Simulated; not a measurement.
# Co(0001) / 3.5 Å vacuum / Co(0001): current against voltage, part 2 of 2

Aim: the current through Co(0001) / 3.5 Å vacuum / Co(0001) against voltage, with the density solved under bias.

unnamed code; plane-wave DFT, PBE, PAW files, collinear spin; density and current solved under bias between two reservoirs (Landauer), atoms on ideal sites; PAW set soft_1.

So far: The structure; Parallel moments.

**2. Parallel moments (continued)**

Open channels of the leads at 0 V, zone mean against energy, zero at the Fermi level:

```
energy (eV)  channels left up  channels_left down  channels right up  channels_right down
     -0.288             0.533                1.18              0.533                 1.18
     -0.252             0.531                1.30              0.531                 1.30
     -0.216             0.573                1.25              0.573                 1.25
     -0.180             0.594                1.30              0.594                 1.30
     -0.144             0.583                1.30              0.583                 1.30
     -0.108             0.583                1.34              0.583                 1.34
     -0.072             0.583                1.27              0.583                 1.27
     -0.036             0.583                1.32              0.583                 1.32
      0.000             0.583                1.26              0.583                 1.26
      0.036             0.583                1.35              0.583                 1.35
      0.072             0.573                1.32              0.573                 1.32
      0.108             0.573                1.31              0.573                 1.31
      0.144             0.562                1.29              0.562                 1.29
      0.180             0.562                1.28              0.562                 1.28
      0.216             0.562                1.28              0.562                 1.28
      0.252             0.604                1.24              0.604                 1.24
      0.288             0.604                1.20              0.604                 1.20
```

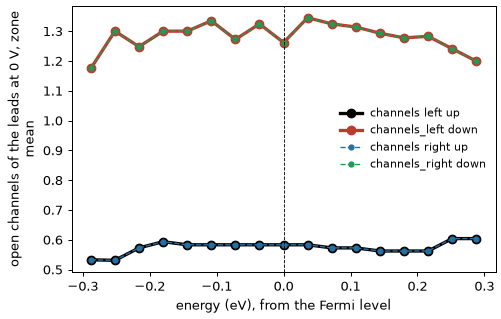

Open channels of the leads at 0 V, zone mean, plotted against energy.

The Hartree potential energy less that at 0 V, planar mean by z:

```
z (Å)  0.2 V (eV)  0.5 V (eV)  1 V (eV)
  0.0      6.0e-4      0.0036    0.0071
  2.5      0.0478       0.121     0.244
  5.0      0.0921       0.231     0.466
  7.5       0.100       0.252     0.506
 10.0      0.0995       0.250     0.503
 12.5      0.0973       0.245     0.494
 15.0      0.0965       0.244     0.487
 17.5      0.0914       0.232     0.461
 20.0      0.0845       0.216     0.424
 22.5      0.0789       0.207     0.399
 25.0      0.0775       0.207     0.389
 27.5      0.0632       0.184     0.355
 30.0      0.0655       0.178     0.332
 32.5     -0.0571      -0.173    -0.348
 35.0     -0.0726      -0.207    -0.404
 37.5     -0.0808      -0.214    -0.420
 40.0     -0.0790      -0.209    -0.410
 42.5     -0.0840      -0.215    -0.424
 45.0     -0.0907      -0.229    -0.454
 47.5     -0.0951      -0.238    -0.473
 50.0     -0.0960      -0.239    -0.476
 52.5     -0.0984      -0.245    -0.487
 55.0     -0.0992      -0.247    -0.491
 57.5     -0.0901      -0.223    -0.451
 60.0     -0.0458      -0.113    -0.228
```

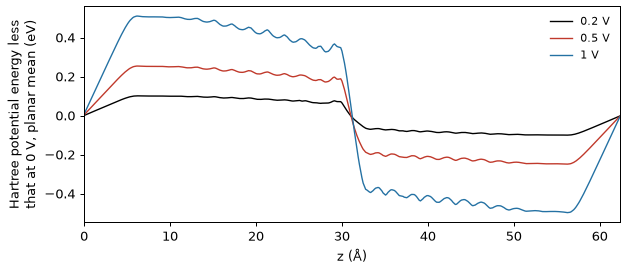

Hartree potential energy less that at 0 V, planar mean, plotted against z.

The biased cycles converged, and the potential of a lead differs from one period to the next by at most 104 meV, more than the few hundredths of an eV wanted.

By hand: at 1 V the transmission averages 0.219 per spin between −V/2 and V/2, so I ≈ G0 T V = 7.748×10⁻⁵ S × 0.219 × 1 V = 1.7e-5 A, against 1.7e-5 A from the program's sum.

**3. Antiparallel moments**

The upper electrode's moments are turned round and all else is kept, so that majority electrons of one side must enter minority states of the other.

input.yaml reads:

```yaml
crystal:
  lattice:
    - [2.5054, 0.0, 0.0]
    - [-1.2527, 2.1697400466, 0.0]
    - [0.0, 0.0, 62.4823]
  atoms:
    - { symbol: Co, position: [0.3333333333, 0.6666666667, 0.1120317274], spin: 2.0 }
    - { symbol: Co, position: [0.6666666667, 0.3333333333, 0.1447553947], spin: 2.0 }
    - { symbol: Co, position: [0.3333333333, 0.6666666667, 0.1774790621], spin: 2.0 }
    - { symbol: Co, position: [0.6666666667, 0.3333333333, 0.2102027294], spin: 2.0 }
    - { symbol: Co, position: [0.3333333333, 0.6666666667, 0.2429263968], spin: 2.0 }
    - { symbol: Co, position: [0.6666666667, 0.3333333333, 0.2756500641], spin: 2.0 }
    - { symbol: Co, position: [0.3333333333, 0.6666666667, 0.3083737314], spin: 2.0 }
    - { symbol: Co, position: [0.6666666667, 0.3333333333, 0.3410973988], spin: 2.0 }
    - { symbol: Co, position: [0.3333333333, 0.6666666667, 0.3738210661], spin: 2.0 }
    - { symbol: Co, position: [0.6666666667, 0.3333333333, 0.4065447335], spin: 2.0 }
    - { symbol: Co, position: [0.3333333333, 0.6666666667, 0.4392684008], spin: 2.0 }
    - { symbol: Co, position: [0.6666666667, 0.3333333333, 0.4719920682], spin: 2.0 }
    - { symbol: Co, position: [0.6666666667, 0.3333333333, 0.5280079318], spin: -2.0 }
    - { symbol: Co, position: [0.3333333333, 0.6666666667, 0.5607315992], spin: -2.0 }
    - { symbol: Co, position: [0.6666666667, 0.3333333333, 0.5934552665], spin: -2.0 }
    - { symbol: Co, position: [0.3333333333, 0.6666666667, 0.6261789339], spin: -2.0 }
    - { symbol: Co, position: [0.6666666667, 0.3333333333, 0.6589026012], spin: -2.0 }
    - { symbol: Co, position: [0.3333333333, 0.6666666667, 0.6916262686], spin: -2.0 }
    - { symbol: Co, position: [0.6666666667, 0.3333333333, 0.7243499359], spin: -2.0 }
    - { symbol: Co, position: [0.3333333333, 0.6666666667, 0.7570736032], spin: -2.0 }
    - { symbol: Co, position: [0.6666666667, 0.3333333333, 0.7897972706], spin: -2.0 }
    - { symbol: Co, position: [0.3333333333, 0.6666666667, 0.8225209379], spin: -2.0 }
    - { symbol: Co, position: [0.6666666667, 0.3333333333, 0.8552446053], spin: -2.0 }
    - { symbol: Co, position: [0.3333333333, 0.6666666667, 0.8879682726], spin: -2.0 }
magnetization:
  spin_polarized: true
kpoints:
  mp_grid: { grid: [9, 9, 1] }
hamiltonian:
  xc: pbe
  pseudopotentials: { kind: paw, paw: { folder: soft_1 } }
scf:
  occupations: { method: fermi_dirac, width: 0.1 }
  max_iter: 80
output:
  current_voltage:
    leads: [[5, 7], [17, 19]]
    bias: [0.2, 0.5, 1.0]
    kmesh: [24, 24]
    de: 0.036
    electrode_ends: [11, 12]
  write_potential: true
  write_density: true
  volumetric_format: npy
```

Command:

```console
$ dft run input.yaml --threads 4 --pin off --max-ram 15360MiB --backend cpu --events-out ev --progress --plain --runs-dir out
```

Numbers of over 12 decimals in the logs are rounded to 6 here.

The program printed:

```text
[...]
Crystal: 24 atoms, lattice volume = 339.658 Å³
Basis set: ecut = 420 eV, 6599 PW (Γ)
Bands: 274, of which v1, the nominal top of the filled ones, is band 204 counted from 1 (203 counted from 0)
Symmetry: 6 space group operations
[...]
k-points: 12 of 81 (time reversal used)
[...]
Starting moments: Σ|m| = 48 μB on 24 of 24 sites
[...]
SCF iter   1: F=—  HF=-123016.863956 eV  |F-HF|=—  |Δ(HF+E_count)|=         —  Δρ=4.42e-2 (↑4.42e-2 ↓4.41e-2)  dr2=4.19e1  dr2_m=1.26e0  M=-0.002 μB ∫|m|=44.293 μB  β_m=0.30  ethr=3.10e-3  ⟨swp⟩=6.3  Hψ=25894  notcnv=0  defer=564
[...]
SCF iter  16: F=-123025.303992 eV  HF=-123025.303992 eV  |F-HF|=9.32e-8  |Δ(HF+E_count)|=   4.41e-8  Δρ=1.73e-6 (↑1.73e-6 ↓1.71e-6)  dr2=9.44e-8  dr2_m=2.07e-9  M=-0.000 μB ∫|m|=42.610 μB  ethr=2.45e-11  ⟨swp⟩=12.1  Hψ=36778  notcnv=0
SCF 1 converged in 16 iterations: F = -123025.303992 eV  dr2 = 9.44e-8
[...]
bias +0 V, iteration  1: dr2 8.82e-2 eV, mean Fermi level 13.2798 eV
bias +0 V, iteration  2: dr2 3.98e-2 eV, mean Fermi level 13.2809 eV
bias +0 V, iteration  3: dr2 6.76e-3 eV, mean Fermi level 13.2791 eV
bias +0 V, iteration  4: dr2 1.54e-3 eV, mean Fermi level 13.2836 eV
bias +0 V, iteration  5: dr2 2.33e-4 eV, mean Fermi level 13.2817 eV
bias +0 V, iteration  6: dr2 6.82e-5 eV, mean Fermi level 13.2803 eV
bias +0 V, iteration  7: dr2 2.11e-5 eV, mean Fermi level 13.2807 eV
bias +0 V, iteration  8: dr2 1.49e-5 eV, mean Fermi level 13.2809 eV
bias +0 V, iteration  9: dr2 5.35e-6 eV, mean Fermi level 13.2812 eV
bias +0 V, iteration 10: dr2 1.59e-6 eV, mean Fermi level 13.2812 eV
bias +0 V, iteration 11: dr2 1.78e-6 eV, mean Fermi level 13.2812 eV
bias +0 V, iteration 12: dr2 5.60e-7 eV, mean Fermi level 13.2812 eV
bias +0 V, iteration 13: dr2 1.10e-7 eV, mean Fermi level 13.2812 eV
bias +0 V, iteration 14: dr2 2.25e-8 eV, mean Fermi level 13.2812 eV
bias +0.2 V, iteration  1: dr2 1.30e2 eV, mean Fermi level 13.2799 eV
bias +0.2 V, iteration  2: dr2 5.29e1 eV, mean Fermi level 13.2822 eV
bias +0.2 V, iteration  3: dr2 2.49e-1 eV, mean Fermi level 13.2816 eV
bias +0.2 V, iteration  4: dr2 9.50e-2 eV, mean Fermi level 13.2805 eV
bias +0.2 V, iteration  5: dr2 2.98e-2 eV, mean Fermi level 13.2839 eV
bias +0.2 V, iteration  6: dr2 2.12e-2 eV, mean Fermi level 13.2811 eV
bias +0.2 V, iteration  7: dr2 2.77e-3 eV, mean Fermi level 13.2820 eV
bias +0.2 V, iteration  8: dr2 3.13e-3 eV, mean Fermi level 13.2797 eV
bias +0.2 V, iteration  9: dr2 5.70e-4 eV, mean Fermi level 13.2816 eV
bias +0.2 V, iteration 10: dr2 8.80e-5 eV, mean Fermi level 13.2811 eV
bias +0.2 V, iteration 11: dr2 3.18e-5 eV, mean Fermi level 13.2810 eV
bias +0.2 V, iteration 12: dr2 4.00e-6 eV, mean Fermi level 13.2810 eV
bias +0.2 V, iteration 13: dr2 2.70e-6 eV, mean Fermi level 13.2811 eV
bias +0.2 V, iteration 14: dr2 1.41e-6 eV, mean Fermi level 13.2811 eV
bias +0.2 V, iteration 15: dr2 1.75e-6 eV, mean Fermi level 13.2811 eV
bias +0.2 V, iteration 16: dr2 6.55e-7 eV, mean Fermi level 13.2811 eV
bias +0.2 V, iteration 17: dr2 1.31e-7 eV, mean Fermi level 13.2811 eV
bias +0.2 V, iteration 18: dr2 7.13e-8 eV, mean Fermi level 13.2811 eV
bias +0.5 V, iteration  1: dr2 3.49e1 eV, mean Fermi level 13.2799 eV
bias +0.5 V, iteration  2: dr2 1.20e1 eV, mean Fermi level 13.2817 eV
bias +0.5 V, iteration  3: dr2 6.19e-1 eV, mean Fermi level 13.2804 eV
bias +0.5 V, iteration  4: dr2 3.55e-2 eV, mean Fermi level 13.2820 eV
bias +0.5 V, iteration  5: dr2 1.62e-3 eV, mean Fermi level 13.2808 eV
bias +0.5 V, iteration  6: dr2 9.48e-4 eV, mean Fermi level 13.2801 eV
bias +0.5 V, iteration  7: dr2 1.59e-3 eV, mean Fermi level 13.2807 eV
bias +0.5 V, iteration  8: dr2 4.25e-4 eV, mean Fermi level 13.2799 eV
[...]
bias +1 V, iteration  6: dr2 1.61e-2 eV, mean Fermi level 13.2868 eV
bias +1 V, iteration  7: dr2 1.11e-3 eV, mean Fermi level 13.2856 eV
bias +1 V, iteration  8: dr2 2.92e-4 eV, mean Fermi level 13.2861 eV
bias +1 V, iteration  9: dr2 3.75e-4 eV, mean Fermi level 13.2858 eV
bias +1 V, iteration 10: dr2 6.19e-5 eV, mean Fermi level 13.2859 eV
bias +1 V, iteration 11: dr2 2.26e-5 eV, mean Fermi level 13.2859 eV
bias +1 V, iteration 12: dr2 5.01e-6 eV, mean Fermi level 13.2859 eV
bias +1 V, iteration 13: dr2 1.35e-6 eV, mean Fermi level 13.2859 eV
bias +1 V, iteration 14: dr2 8.97e-7 eV, mean Fermi level 13.2859 eV
bias +1 V, iteration 15: dr2 5.31e-7 eV, mean Fermi level 13.2859 eV
bias +1 V, iteration 16: dr2 1.71e-7 eV, mean Fermi level 13.2859 eV
bias +1 V, iteration 17: dr2 7.22e-8 eV, mean Fermi level 13.2859 eV
transmission: 384 of 3782 steps passed
transmission: 764 of 3782 steps passed
[...]
transmission: 3782 of 3782 steps passed
[...]
SCF converged after 16 iterations
Magnetization: -0.0000 μB (204.0000 up, 204.0000 down)
Absolute magnetization: 42.6569 μB (∫|ρ↑−ρ↓|, with the PAW one-centre terms)
[...]
Per-site moments (μB) at R_I (Å): [(1.769721, 1.033141), (1.687772, 1.033141), (1.650054, 1.033141), (1.656016, 1.033141), (1.652702, 1.033141), (1.652911, 1.033141), (1.654682, 1.033141), (1.655778, 1.033141), (1.654402, 1.033141), (1.645176, 1.033141), (1.680413, 1.033141), (1.780185, 1.033141), (-1.780185, 1.033141), (-1.680413, 1.033141), (-1.645175, 1.033141), (-1.654402, 1.033141), (-1.655778, 1.033141), (-1.654682, 1.033141), (-1.652911, 1.033141), (-1.652702, 1.033141), (-1.656016, 1.033141), (-1.650053, 1.033141), (-1.687772, 1.033141), (-1.769720, 1.033141)]
Free energy (F): -123025.303992 eV
[...]
Internal energy: -123024.494287 eV  (E = F + TS)
E sigma→0 (E₀):  -123024.899140 eV
Entropy (-TS):   -0.809705 eV (-33.738 meV/atom)
Fermi energy:    13.277843 eV
[...]
--- Band table (eV; the first three rows and the last of 24) ---
  k-point 0 ↑: bands = [... 200 lower, 12.3848, 12.4063, 12.4063, 12.4470, 12.4470, 12.5259, 12.5259, 12.5881, ... 66 higher]
  k-point 1 ↑: bands = [... 200 lower, 12.5059, 12.5063, 12.5514, 12.5521, 12.5609, 12.5956, 12.6246, 12.6818, ... 66 higher]
  k-point 2 ↑: bands = [... 200 lower, 12.7096, 12.7467, 12.7490, 12.8092, 12.8813, 12.9626, 13.0347, 13.0476, ... 66 higher]
  k-point 11 ↓: bands = [... 200 lower, 13.6017, 13.8506, 13.9592, 14.0128, 14.0697, 14.1323, 14.1334, 14.1675, ... 66 higher]
--- Current–voltage curve ---
[...]
electrodes : end at 29.49 and 32.99 Å
  density    : 289 bands, filled at a thermal energy of 1.000e-1 eV; current at 300 K
[...]
At 0 V the conductance is 1.5879e-5 S, 2.9211e14 S/m².
```

The job ended after 35 min (4 threads of Arm Neoverse V2, shared host; peak memory 3.6 GiB; 2.2 h of CPU time).

This step gave:

* free energy: -123025.3040 eV
* energy at zero smearing: -123024.8991 eV
* absolute magnetization: 42.66 μB
* conductance at 0 V: 2.92e14 S/m²
* conductance at 0 V per cell: 0.2049 G₀
* current at 0.2 V: 3.02e-6 A
* voltage drop at 0.2 V: 0.1623 V
* current at 0.5 V: 6.77e-6 A
* voltage drop at 0.5 V: 0.4151 V
* current at 1 V: 1.51e-5 A
* voltage drop at 1 V: 0.8289 V
* I/V at the lowest positive bias, per cell: 0.1946 G₀

Cell area 5.436 Å². Current through one cell against bias:

```
bias (V)  I (μA)  current ampere up (μA)  current_ampere down (μA)
   0.000       0                       0                         0
   0.200    3.02                    1.55                      1.46
   0.500    6.77                    3.75                      3.02
   1.000    15.1                    8.20                      6.93
```

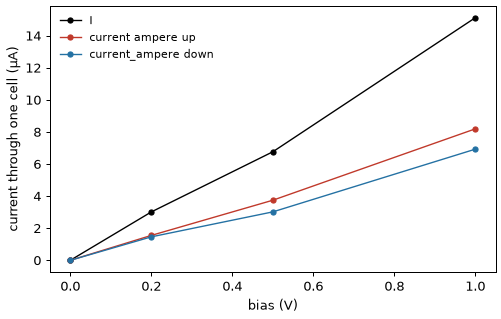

Current through one cell against bias.

Curves for up to five of the biases; the window between the two Fermi levels is ±V/2. Transmission per spin, zone mean, spin up against energy, zero at the mean Fermi level; read off at these points:

```
energy (eV)    0 V  0.2 V  0.5 V     1 V
      -0.60      -      -      -  0.0941
      -0.40      -      -  0.137   0.188
      -0.20  0.148  0.194  0.212   0.170
      -0.11  0.204  0.207  0.200   0.214
      -0.04  0.202  0.215  0.176   0.169
       0.00  0.210  0.197  0.180   0.193
       0.04  0.210  0.201  0.198   0.203
       0.20  0.191  0.208  0.184   0.239
       0.40      -      -  0.254   0.272
       0.50      -      -  0.265   0.299
       0.60      -      -      -   0.297
```

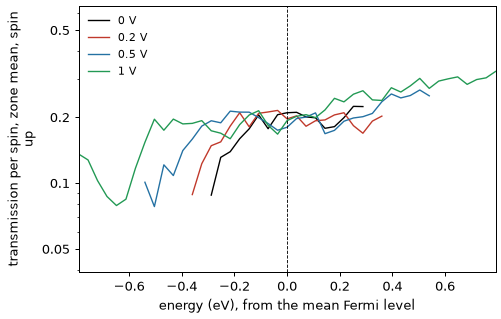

Transmission per spin, zone mean, spin up, plotted against energy.

Curves for up to five of the biases; the window between the two Fermi levels is ±V/2. Table of transmission per spin, zone mean, spin down by energy, zero at the mean Fermi level; read off at these points:

```
energy (eV)    0 V   0.2 V   0.5 V    1 V
      -0.68      -       -       -  0.291
      -0.60      -       -       -  0.276
      -0.40      -       -   0.155  0.223
      -0.20  0.148  0.0999   0.108  0.153
      -0.11  0.204   0.165  0.0921  0.134
       0.00  0.210   0.189   0.175  0.131
       0.04  0.210   0.201   0.166  0.120
       0.20  0.191   0.193   0.221  0.179
       0.40      -       -   0.213  0.225
       0.47      -       -   0.240  0.204
       0.60      -       -       -  0.236
       0.65      -       -       -  0.263
```

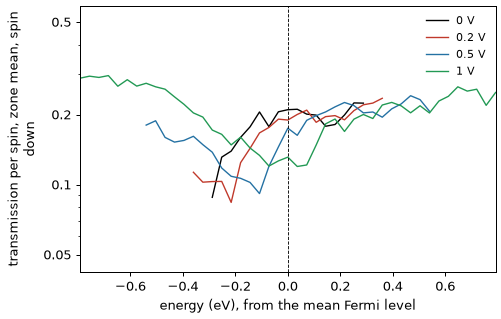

Transmission per spin, zone mean, spin down against energy.

The open channels of the leads at 0 V, zone mean by energy, zero at the Fermi level:

```
energy (eV)  channels left up  channels_left down  channels right up  channels_right down
     -0.288             0.533                1.18               1.18                0.533
     -0.252             0.531                1.30               1.30                0.531
     -0.216             0.573                1.25               1.25                0.573
     -0.180             0.594                1.30               1.30                0.594
     -0.144             0.583                1.30               1.30                0.583
     -0.108             0.583                1.34               1.34                0.583
     -0.072             0.583                1.27               1.27                0.583
     -0.036             0.583                1.32               1.32                0.583
      0.000             0.583                1.26               1.26                0.583
      0.036             0.583                1.35               1.35                0.583
      0.072             0.573                1.32               1.32                0.573
      0.108             0.573                1.31               1.31                0.573
      0.144             0.562                1.29               1.29                0.562
      0.180             0.542                1.28               1.28                0.542
      0.216             0.562                1.28               1.28                0.562
      0.252             0.604                1.24               1.24                0.604
      0.288             0.604                1.20               1.20                0.604
```

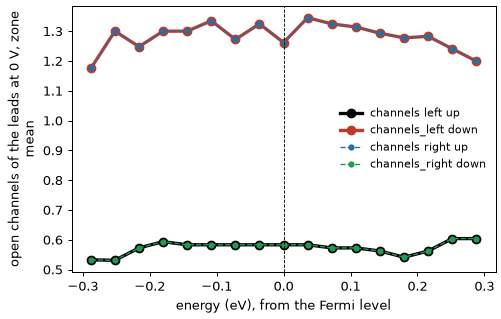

Open channels of the leads at 0 V, zone mean against energy.

Table of Hartree potential energy less that at 0 V, planar mean by z:

```
z (Å)  0.2 V (eV)  0.5 V (eV)  1 V (eV)
    0           0      4.0e-4    0.0063
    5      0.0914       0.229     0.466
   10      0.0989       0.247     0.502
   15      0.0957       0.240     0.485
   20      0.0842       0.213     0.423
   25      0.0778       0.198     0.387
   30      0.0631       0.156     0.293
   35     -0.0617      -0.156    -0.353
   40     -0.0781      -0.201    -0.404
   45     -0.0905      -0.229    -0.450
   50     -0.0971      -0.243    -0.478
   55     -0.0999      -0.250    -0.493
   60     -0.0466      -0.116    -0.229
```

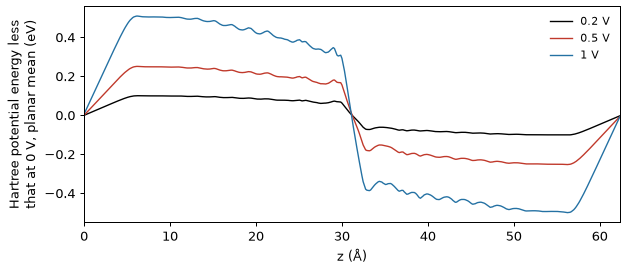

Hartree potential energy less that at 0 V, planar mean, plotted against z.

The conductance at 0 V is 2.9e14 S/m², 27 % under the 4.0e14 S/m² of the last finished run.

**4. Magnetoresistance at zero bias**

This step: plane-wave DFT, PBE, PAW files, collinear spin; density and current solved under bias between two reservoirs (Landauer), atoms on ideal sites; (parallel - antiparallel) / antiparallel; PAW set soft_1.

This step gave:

| Quantity | Value |
| --- | --- |
| parallel | 3.98e14 |
| antiparallel | 2.92e14 |
| tunnel magnetoresistance | 36.32 % |

The parallel state passes 1.36 times what the antiparallel one does.

**5. Magnetoresistance at 0.2 V**

Numbers from this step:

- parallel: 3.85e-6
- antiparallel: 3.02e-6
- tunnel magnetoresistance: 27.55 %

The parallel state passes 1.28 times what the antiparallel one does.

**6. Magnetoresistance at 0.5 V**

This step gave:

| Quantity | Value |
| --- | --- |
| parallel | 9.11e-6 |
| antiparallel | 6.77e-6 |
| tunnel magnetoresistance | 34.65 % |

The parallel state passes 1.35 times what the antiparallel one does.

**7. Magnetoresistance at 1 V**

This step gave:

| Item | Value |
| --- | --- |
| parallel | 1.71e-5 |
| antiparallel | 1.51e-5 |
| tunnel magnetoresistance | 12.77 % |

The parallel state passes 1.13 times what the antiparallel one does.

**8. Summary of results**

| Property | Result |
| --- | --- |
| conductance at 0 V, parallel moments | 4.0e14 S/m² |
| current density at 0.2 V, parallel moments | 7.08e13 A/m² |
| current density at 0.5 V, parallel moments | 1.68e14 A/m² |
| current density at 1 V, parallel moments | 3.14e14 A/m² |
| voltage drop at 1 V, parallel moments | 0.843 V |
| tunnel magnetoresistance (at zero bias) | 36.3 % |
| tunnel magnetoresistance (of the current at 0.2 V) | 27.5 % |
| tunnel magnetoresistance (of the current at 0.5 V) | 34.7 % |
| tunnel magnetoresistance (of the current at 1 V) | 12.8 % |

With parallel moments the junction passes 3.1e14 A/m² at 1 V and has a conductance of 4.0e14 S/m² at 0 V; the magnetoresistance at zero bias is 36 %. With 0.28 G0 per surface cell the junction lies between tunnelling and contact. 84.3 % of the bias falls between the cuts in the two leads at 1 V, the rest at the reservoirs. I/V changes by a factor of 0.89 from 0.2 to 1 V: the curve is close to linear between these voltages. The leads' potential fails to repeat by up to 104 meV, more than the few hundredths of an eV wanted. On every other k-point the current of the parallel run differs by up to 4.3 % (at 0.2 V), a sign, though no proof, that the mesh serves. On every other k-point the current of the antiparallel run differs by up to 5.7 % (at 0.2 V), a sign, though no proof, that the mesh serves. The magnetoresistance goes from 36 % at zero bias to 13 % at the largest bias. Spin flips, magnons and disorder, which lower it in experiments, are absent. One magnetic start was tried for each arrangement, and the two spins conduct in parallel without mixing.

[Logs are printed without paths, hosts, clocks, repeated set-up lines and the standing remarks that a program may print on its own settings, such as how far it seeks lower states.]

[Hosts, paths, dates, database ids (printed as entryN), source tags and the programs' standing remarks are cut or masked in the printed files.]
